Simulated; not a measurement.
# HfC: crystal structure

HfC (space group F4̄3m, No. 216); a = 4.996 Å. The picture shows the structure after relaxing cell and atoms with PBEsol.

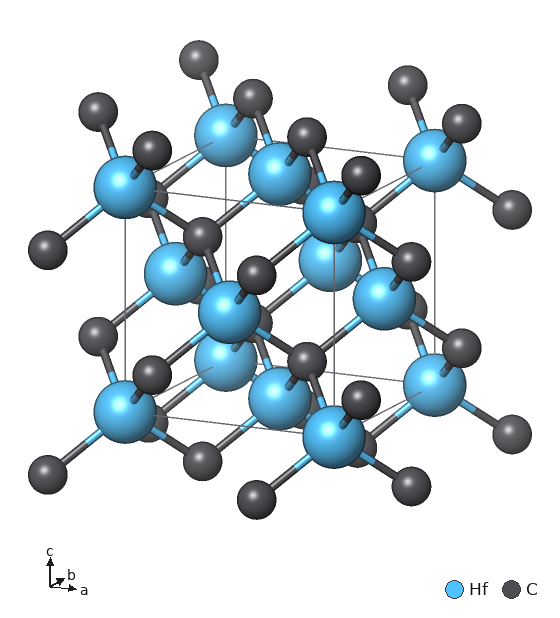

Thin lines mark the conventional cell. Atoms beyond the cell are drawn where they complete the neighbours of those inside.

## Exercises

1. How many C atoms surround each Hf, and how are they arranged?
2. And seen from C: to which atoms is it bound?
3. Which formula do these two numbers give?

## Answers

1. Four C, at the corners of a regular tetrahedron, 2.16 Å away.
2. To four Hf.
3. Each Hf has 4 bonds to C and each C has 4 to Hf, so there is 4/4 = 1 C for each Hf: HfC.

This arrangement was built for the calculation; it isn't taken from a measured crystal.

Measured cost: 2.9 s on 4 threads of Arm Neoverse V2, shared host (cell relaxation, PBEsol, HfC, 2 atoms, k-mesh 10×10×10, cutoff 420 eV).
